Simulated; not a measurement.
**Run report: GeH5BrO3, molecular dynamics (part 1 of 3)**

GeH5BrO3, computed with RKS PBE/def2-SVP.

It belongs to a series of runs on one base structure; here: dynamics from the highest image of the converged band.

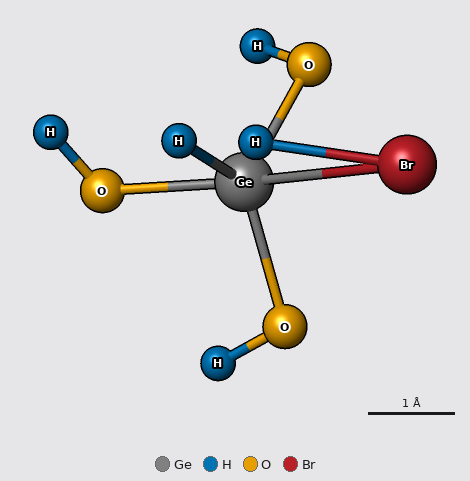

*The structure as given in the input (ball-and-stick view, seen at a tilt). Sticks mark near contacts.*

Bond lengths as drawn: Br–Ge 2.66 Å, Br–H 1.79 Å, Ge–H 1.81 Å, Ge–O 1.78 to 1.82 Å and H–O 0.98 Å.

**The input**
```yaml
crystal:
  periodic: [false, false, false]
  atoms:
    - { symbol: Ge, position_ang: [0.19331, 0.217403, 0.029198] }
    - { symbol: H, position_ang: [-0.03796, -0.11309, 1.789059] }
    - { symbol: O, position_ang: [1.71382, -0.256479, -0.763167] }
    - { symbol: H, position_ang: [1.561669, -1.16731, -1.094875] }
    - { symbol: O, position_ang: [-0.853871, 1.535703, -0.564912] }
    - { symbol: H, position_ang: [-1.563033, 1.093874, -1.078981] }
    - { symbol: O, position_ang: [-0.751238, -1.291231, -0.340067] }
    - { symbol: H, position_ang: [-1.479916, -1.442208, 0.290581] }
    - { symbol: Br, position_ang: [1.54227, 2.043333, 1.418057] }
    - { symbol: H, position_ang: [0.529248, 0.667506, 1.955607] }
basis:
  gaussian: { orbitals: def2-SVP }
hamiltonian:
  xc: pbe
md:
  timestep: 0.5
  n_steps: 200
  ensemble: nve
  temperature: 300.0
  initial_velocities: maxwell_boltzmann
  seed: 4762
```

Machine: 4 threads of Arm Neoverse V1, 24 GiB of memory available, shared host.

Launched with:
```bash
dft run input.yaml --threads 4 --pin off --max-ram 5120MiB --backend cpu --events-out ev --progress --plain --runs-dir out
```

**Log**
```
Engine: dft, aarch64-unknown-linux-gnu
Functional definition: PBE
  parameter kappa = 0.804
  parameter beta = 0.06672455060314922
  exchange = pbe_x(kappa = kappa, mu = beta*pi^2/3)
  correlation = pbe_c(beta = beta)
1415 factors; their error is unknown
mean field evaluation 1: about -132727.1404 eV, gradient 9.3e1 eV
mean field evaluation 2: about -132642.3852 eV, gradient 2.2e2 eV
mean field evaluation 4: about -132741.2143 eV, gradient 1.4e1 eV
mean field evaluation 8: about -132741.6655 eV, gradient 3.8e-1 eV
mean field evaluation 16: about -132741.5683 eV, gradient 7.3e-4 eV
mean field -132741.56831599 eV, -4878.1626601461 hartree, gradient 7.0e-5 eV, S^2 0.000000; 0 other end points of the search recorded, 0 dependent functions left out
the calculation of the forces begins
reference -132741.56835006 eV, -4878.1626613979 hartree; 48, 48 occupied and 83, 83 virtual orbitals, 1415 factors
md step     0: t =     0.00 fs  T =   300.0 K  F+E_penalty+E_count = -132741.56831599 eV  E_kin = 0.310224 eV  conserved = -132741.25809199 eV  (30 SCF iters)
these checks for a lower state are left out or cut short: starts, cluster_reference, orbital_swaps, neighbouring_geometries, increment
1415 factors; their error is unknown
mean field -132741.56520155 eV, -4878.1625456924 hartree, gradient 2.3e-5 eV, S^2 0.000000; 0 other end points of the search recorded, 0 dependent functions left out
the calculation of the forces begins
reference -132741.56523563 eV, -4878.1625469450 hartree; 48, 48 occupied and 83, 83 virtual orbitals, 1415 factors
md step     1: t =     0.50 fs  T =   297.0 K  F+E_penalty+E_count = -132741.56520155 eV  E_kin = 0.307169 eV  conserved = -132741.25803288 eV  (30 SCF iters)
[... from here on the SCF iterations and repeated set-up lines of each step are left out, up to the last step ...]
md step     2: t =     1.00 fs  T =   289.6 K  F+E_penalty+E_count = -132741.55736841 eV  E_kin = 0.299491 eV  conserved = -132741.25787762 eV  (30 SCF iters)
md step     3: t =     1.50 fs  T =   280.0 K  F+E_penalty+E_count = -132741.54723363 eV  E_kin = 0.289534 eV  conserved = -132741.25769953 eV  (30 SCF iters)
md step     4: t =     2.00 fs  T =   270.8 K  F+E_penalty+E_count = -132741.53757216 eV  E_kin = 0.279993 eV  conserved = -132741.25757873 eV  (31 SCF iters)
md step     5: t =     2.50 fs  T =   263.7 K  F+E_penalty+E_count = -132741.53027382 eV  E_kin = 0.272709 eV  conserved = -132741.25756521 eV  (31 SCF iters)
md step     6: t =     3.00 fs  T =   259.1 K  F+E_penalty+E_count = -132741.52556832 eV  E_kin = 0.267912 eV  conserved = -132741.25765647 eV  (31 SCF iters)
md step     7: t =     3.50 fs  T =   255.5 K  F+E_penalty+E_count = -132741.52205705 eV  E_kin = 0.264255 eV  conserved = -132741.25780253 eV  (31 SCF iters)
md step     8: t =     4.00 fs  T =   251.0 K  F+E_penalty+E_count = -132741.51747602 eV  E_kin = 0.259543 eV  conserved = -132741.25793312 eV  (31 SCF iters)
md step     9: t =     4.50 fs  T =   243.5 K  F+E_penalty+E_count = -132741.50978869 eV  E_kin = 0.251800 eV  conserved = -132741.25798832 eV  (30 SCF iters)
md step    10: t =     5.00 fs  T =   232.3 K  F+E_penalty+E_count = -132741.49813997 eV  E_kin = 0.240202 eV  conserved = -132741.25793757 eV  (30 SCF iters)
md step    11: t =     5.50 fs  T =   218.1 K  F+E_penalty+E_count = -132741.48333288 eV  E_kin = 0.225540 eV  conserved = -132741.25779252 eV  (30 SCF iters)
md step    12: t =     6.00 fs  T =   203.1 K  F+E_penalty+E_count = -132741.46763764 eV  E_kin = 0.210030 eV  conserved = -132741.25760722 eV  (31 SCF iters)
md step    13: t =     6.50 fs  T =   190.0 K  F+E_penalty+E_count = -132741.45393543 eV  E_kin = 0.196474 eV  conserved = -132741.25746156 eV  (32 SCF iters)
md step    14: t =     7.00 fs  T =   180.9 K  F+E_penalty+E_count = -132741.44447581 eV  E_kin = 0.187051 eV  conserved = -132741.25742510 eV  (32 SCF iters)
md step    15: t =     7.50 fs  T =   176.3 K  F+E_penalty+E_count = -132741.43982007 eV  E_kin = 0.182305 eV  conserved = -132741.25751484 eV  (32 SCF iters)
md step    16: t =     8.00 fs  T =   174.9 K  F+E_penalty+E_count = -132741.43858668 eV  E_kin = 0.180905 eV  conserved = -132741.25768194 eV  (32 SCF iters)
md step    17: t =     8.50 fs  T =   174.4 K  F+E_penalty+E_count = -132741.43820381 eV  E_kin = 0.180367 eV  conserved = -132741.25783704 eV  (31 SCF iters)
md step    18: t =     9.00 fs  T =   172.5 K  F+E_penalty+E_count = -132741.43627729 eV  E_kin = 0.178377 eV  conserved = -132741.25790003 eV  (30 SCF iters)
md step    19: t =     9.50 fs  T =   168.3 K  F+E_penalty+E_count = -132741.43182917 eV  E_kin = 0.173989 eV  conserved = -132741.25783991 eV  (31 SCF iters)
md step    20: t =    10.00 fs  T =   162.6 K  F+E_penalty+E_count = -132741.42578350 eV  E_kin = 0.168096 eV  conserved = -132741.25768746 eV  (30 SCF iters)
md step    21: t =    10.50 fs  T =   157.6 K  F+E_penalty+E_count = -132741.42049539 eV  E_kin = 0.162977 eV  conserved = -132741.25751813 eV  (30 SCF iters)
md step    22: t =    11.00 fs  T =   155.9 K  F+E_penalty+E_count = -132741.41858732 eV  E_kin = 0.161174 eV  conserved = -132741.25741359 eV  (31 SCF iters)
md step    23: t =    11.50 fs  T =   158.9 K  F+E_penalty+E_count = -132741.42168521 eV  E_kin = 0.164264 eV  conserved = -132741.25742132 eV  (30 SCF iters)
md step    24: t =    12.00 fs  T =   166.5 K  F+E_penalty+E_count = -132741.42968079 eV  E_kin = 0.172148 eV  conserved = -132741.25753291 eV  (31 SCF iters)
md step    25: t =    12.50 fs  T =   177.1 K  F+E_penalty+E_count = -132741.44084564 eV  E_kin = 0.183151 eV  conserved = -132741.25769432 eV  (31 SCF iters)
md step    26: t =    13.00 fs  T =   188.4 K  F+E_penalty+E_count = -132741.45265212 eV  E_kin = 0.194814 eV  conserved = -132741.25783773 eV  (31 SCF iters)
md step    27: t =    13.50 fs  T =   198.2 K  F+E_penalty+E_count = -132741.46284263 eV  E_kin = 0.204935 eV  conserved = -132741.25790767 eV  (31 SCF iters)
md step    28: t =    14.00 fs  T =   205.4 K  F+E_penalty+E_count = -132741.47030297 eV  E_kin = 0.212423 eV  conserved = -132741.25787954 eV  (30 SCF iters)
md step    29: t =    14.50 fs  T =   210.5 K  F+E_penalty+E_count = -132741.47545205 eV  E_kin = 0.217686 eV  conserved = -132741.25776622 eV  (31 SCF iters)
md step    30: t =    15.00 fs  T =   215.1 K  F+E_penalty+E_count = -132741.48003008 eV  E_kin = 0.222412 eV  conserved = -132741.25761791 eV  (30 SCF iters)
md step    31: t =    15.50 fs  T =   221.3 K  F+E_penalty+E_count = -132741.48630371 eV  E_kin = 0.228796 eV  conserved = -132741.25750763 eV  (31 SCF iters)
md step    32: t =    16.00 fs  T =   230.6 K  F+E_penalty+E_count = -132741.49593629 eV  E_kin = 0.238438 eV  conserved = -132741.25749853 eV  (31 SCF iters)
md step    33: t =    16.50 fs  T =   243.1 K  F+E_penalty+E_count = -132741.50903719 eV  E_kin = 0.251432 eV  conserved = -132741.25760557 eV  (29 SCF iters)
md step    34: t =    17.00 fs  T =   257.4 K  F+E_penalty+E_count = -132741.52395448 eV  E_kin = 0.266173 eV  conserved = -132741.25778118 eV  (30 SCF iters)
md step    35: t =    17.50 fs  T =   270.8 K  F+E_penalty+E_count = -132741.53801080 eV  E_kin = 0.280071 eV  conserved = -132741.25793939 eV  (31 SCF iters)
md step    36: t =    18.00 fs  T =   281.2 K  F+E_penalty+E_count = -132741.54881355 eV  E_kin = 0.290810 eV  conserved = -132741.25800344 eV  (31 SCF iters)
md step    37: t =    18.50 fs  T =   287.7 K  F+E_penalty+E_count = -132741.55543200 eV  E_kin = 0.297489 eV  conserved = -132741.25794333 eV  (31 SCF iters)
md step    38: t =    19.00 fs  T =   291.1 K  F+E_penalty+E_count = -132741.55885621 eV  E_kin = 0.301068 eV  conserved = -132741.25778788 eV  (31 SCF iters)
md step    39: t =    19.50 fs  T =   293.9 K  F+E_penalty+E_count = -132741.56155350 eV  E_kin = 0.303946 eV  conserved = -132741.25760789 eV  (31 SCF iters)
md step    40: t =    20.00 fs  T =   298.7 K  F+E_penalty+E_count = -132741.56637252 eV  E_kin = 0.308891 eV  conserved = -132741.25748175 eV  (31 SCF iters)
md step    41: t =    20.50 fs  T =   307.4 K  F+E_penalty+E_count = -132741.57532375 eV  E_kin = 0.317864 eV  conserved = -132741.25745979 eV  (31 SCF iters)
md step    42: t =    21.00 fs  T =   320.3 K  F+E_penalty+E_count = -132741.58879508 eV  E_kin = 0.331252 eV  conserved = -132741.25754349 eV  (31 SCF iters)
md step    43: t =    21.50 fs  T =   336.4 K  F+E_penalty+E_count = -132741.60552493 eV  E_kin = 0.347837 eV  conserved = -132741.25768835 eV  (31 SCF iters)
md step    44: t =    22.00 fs  T =   353.4 K  F+E_penalty+E_count = -132741.62328129 eV  E_kin = 0.365453 eV  conserved = -132741.25782844 eV  (30 SCF iters)
md step    45: t =    22.50 fs  T =   369.4 K  F+E_penalty+E_count = -132741.63989615 eV  E_kin = 0.381994 eV  conserved = -132741.25790205 eV  (30 SCF iters)
md step    46: t =    23.00 fs  T =   383.3 K  F+E_penalty+E_count = -132741.65424164 eV  E_kin = 0.396369 eV  conserved = -132741.25787269 eV  (30 SCF iters)
md step    47: t =    23.50 fs  T =   395.6 K  F+E_penalty+E_count = -132741.66680206 eV  E_kin = 0.409058 eV  conserved = -132741.25774426 eV  (30 SCF iters)
md step    48: t =    24.00 fs  T =   408.1 K  F+E_penalty+E_count = -132741.67960091 eV  E_kin = 0.422034 eV  conserved = -132741.25756704 eV  (30 SCF iters)
md step    49: t =    24.50 fs  T =   423.5 K  F+E_penalty+E_count = -132741.69540514 eV  E_kin = 0.437981 eV  conserved = -132741.25742447 eV  (30 SCF iters)
md step    50: t =    25.00 fs  T =   443.9 K  F+E_penalty+E_count = -132741.71643957 eV  E_kin = 0.459046 eV  conserved = -132741.25739347 eV  (30 SCF iters)
md step    51: t =    25.50 fs  T =   469.7 K  F+E_penalty+E_count = -132741.74321634 eV  E_kin = 0.485718 eV  conserved = -132741.25749810 eV  (30 SCF iters)
md step    52: t =    26.00 fs  T =   499.5 K  F+E_penalty+E_count = -132741.77417097 eV  E_kin = 0.516479 eV  conserved = -132741.25769173 eV  (30 SCF iters)
md step    53: t =    26.50 fs  T =   530.4 K  F+E_penalty+E_count = -132741.80637343 eV  E_kin = 0.548491 eV  conserved = -132741.25788197 eV  (30 SCF iters)
md step    54: t =    27.00 fs  T =   559.9 K  F+E_penalty+E_count = -132741.83692858 eV  E_kin = 0.578944 eV  conserved = -132741.25798418 eV  (31 SCF iters)
md step    55: t =    27.50 fs  T =   586.3 K  F+E_penalty+E_count = -132741.86428683 eV  E_kin = 0.606326 eV  conserved = -132741.25796079 eV  (31 SCF iters)
md step    56: t =    28.00 fs  T =   610.2 K  F+E_penalty+E_count = -132741.88883274 eV  E_kin = 0.630999 eV  conserved = -132741.25783380 eV  (31 SCF iters)
md step    57: t =    28.50 fs  T =   633.3 K  F+E_penalty+E_count = -132741.91254204 eV  E_kin = 0.654869 eV  conserved = -132741.25767311 eV  (31 SCF iters)
md step    58: t =    29.00 fs  T =   657.9 K  F+E_penalty+E_count = -132741.93791113 eV  E_kin = 0.680349 eV  conserved = -132741.25756192 eV  (31 SCF iters)
md step    59: t =    29.50 fs  T =   685.7 K  F+E_penalty+E_count = -132741.96666372 eV  E_kin = 0.709103 eV  conserved = -132741.25756030 eV  (30 SCF iters)
md step    60: t =    30.00 fs  T =   716.7 K  F+E_penalty+E_count = -132741.99881926 eV  E_kin = 0.741142 eV  conserved = -132741.25767679 eV  (30 SCF iters)
md step    61: t =    30.50 fs  T =   749.2 K  F+E_penalty+E_count = -132742.03256420 eV  E_kin = 0.774700 eV  conserved = -132741.25786383 eV  (29 SCF iters)
md step    62: t =    31.00 fs  T =   780.4 K  F+E_penalty+E_count = -132742.06499186 eV  E_kin = 0.806953 eV  conserved = -132741.25803936 eV  (31 SCF iters)
md step    63: t =    31.50 fs  T =   807.7 K  F+E_penalty+E_count = -132742.09337326 eV  E_kin = 0.835248 eV  conserved = -132741.25812499 eV  (30 SCF iters)
md step    64: t =    32.00 fs  T =   830.0 K  F+E_penalty+E_count = -132742.11638566 eV  E_kin = 0.858308 eV  conserved = -132741.25807814 eV  (30 SCF iters)
md step    65: t =    32.50 fs  T =   847.9 K  F+E_penalty+E_count = -132742.13475853 eV  E_kin = 0.876843 eV  conserved = -132741.25791591 eV  (30 SCF iters)
md step    66: t =    33.00 fs  T =   863.8 K  F+E_penalty+E_count = -132742.15098921 eV  E_kin = 0.893276 eV  conserved = -132741.25771338 eV  (30 SCF iters)
md step    67: t =    33.50 fs  T =   880.6 K  F+E_penalty+E_count = -132742.16816730 eV  E_kin = 0.910595 eV  conserved = -132741.25757227 eV  (30 SCF iters)
md step    68: t =    34.00 fs  T =   900.2 K  F+E_penalty+E_count = -132742.18841791 eV  E_kin = 0.930852 eV  conserved = -132741.25756559 eV  (30 SCF iters)
md step    69: t =    34.50 fs  T =   922.7 K  F+E_penalty+E_count = -132742.21179873 eV  E_kin = 0.954105 eV  conserved = -132741.25769395 eV  (29 SCF iters)
md step    70: t =    35.00 fs  T =   946.2 K  F+E_penalty+E_count = -132742.23629753 eV  E_kin = 0.978412 eV  conserved = -132741.25788551 eV  (31 SCF iters)
md step    71: t =    35.50 fs  T =   967.9 K  F+E_penalty+E_count = -132742.25891695 eV  E_kin = 1.000873 eV  conserved = -132741.25804375 eV  (30 SCF iters)
md step    72: t =    36.00 fs  T =   985.5 K  F+E_penalty+E_count = -132742.27717459 eV  E_kin = 1.019079 eV  conserved = -132741.25809591 eV  (30 SCF iters)
md step    73: t =    36.50 fs  T =   998.2 K  F+E_penalty+E_count = -132742.29023975 eV  E_kin = 1.032217 eV  conserved = -132741.25802258 eV  (31 SCF iters)
md step    74: t =    37.00 fs  T =  1007.1 K  F+E_penalty+E_count = -132742.29924646 eV  E_kin = 1.041388 eV  conserved = -132741.25785839 eV  (31 SCF iters)
md step    75: t =    37.50 fs  T =  1014.5 K  F+E_penalty+E_count = -132742.30675758 eV  E_kin = 1.049083 eV  conserved = -132741.25767410 eV  (31 SCF iters)
md step    76: t =    38.00 fs  T =  1023.2 K  F+E_penalty+E_count = -132742.31565059 eV  E_kin = 1.058102 eV  conserved = -132741.25754839 eV  (31 SCF iters)
md step    77: t =    38.50 fs  T =  1035.1 K  F+E_penalty+E_count = -132742.32787547 eV  E_kin = 1.070339 eV  conserved = -132741.25753599 eV  (31 SCF iters)
md step    78: t =    39.00 fs  T =  1050.2 K  F+E_penalty+E_count = -132742.34361070 eV  E_kin = 1.085972 eV  conserved = -132741.25763853 eV  (31 SCF iters)
md step    79: t =    39.50 fs  T =  1067.1 K  F+E_penalty+E_count = -132742.36123265 eV  E_kin = 1.103429 eV  conserved = -132741.25780373 eV  (31 SCF iters)
md step    80: t =    40.00 fs  T =  1083.2 K  F+E_penalty+E_count = -132742.37811872 eV  E_kin = 1.120167 eV  conserved = -132741.25795218 eV  (30 SCF iters)
md step    81: t =    40.50 fs  T =  1096.5 K  F+E_penalty+E_count = -132742.39187815 eV  E_kin = 1.133862 eV  conserved = -132741.25801644 eV  (30 SCF iters)
md step    82: t =    41.00 fs  T =  1105.8 K  F+E_penalty+E_count = -132742.40141097 eV  E_kin = 1.143442 eV  conserved = -132741.25796942 eV  (30 SCF iters)
md step    83: t =    41.50 fs  T =  1111.6 K  F+E_penalty+E_count = -132742.40733817 eV  E_kin = 1.149503 eV  conserved = -132741.25783469 eV  (30 SCF iters)
md step    84: t =    42.00 fs  T =  1115.9 K  F+E_penalty+E_count = -132742.41165075 eV  E_kin = 1.153976 eV  conserved = -132741.25767486 eV  (30 SCF iters)
md step    85: t =    42.50 fs  T =  1121.0 K  F+E_penalty+E_count = -132742.41675087 eV  E_kin = 1.159186 eV  conserved = -132741.25756447 eV  (30 SCF iters)
md step    86: t =    43.00 fs  T =  1128.3 K  F+E_penalty+E_count = -132742.42431305 eV  E_kin = 1.166759 eV  conserved = -132741.25755393 eV  (30 SCF iters)
md step    87: t =    43.50 fs  T =  1138.1 K  F+E_penalty+E_count = -132742.43451380 eV  E_kin = 1.176871 eV  conserved = -132741.25764279 eV  (30 SCF iters)
md step    88: t =    44.00 fs  T =  1149.1 K  F+E_penalty+E_count = -132742.44602587 eV  E_kin = 1.188243 eV  conserved = -132741.25778280 eV  (30 SCF iters)
md step    89: t =    44.50 fs  T =  1159.3 K  F+E_penalty+E_count = -132742.45675127 eV  E_kin = 1.198848 eV  conserved = -132741.25790365 eV  (30 SCF iters)
```

The PBE/def2-SVP dynamics run behind this (10 atoms in its input) took 5.6 min (wall time) on 4 threads of Arm Neoverse V1. The machine was shared with other jobs. The program was a development build.
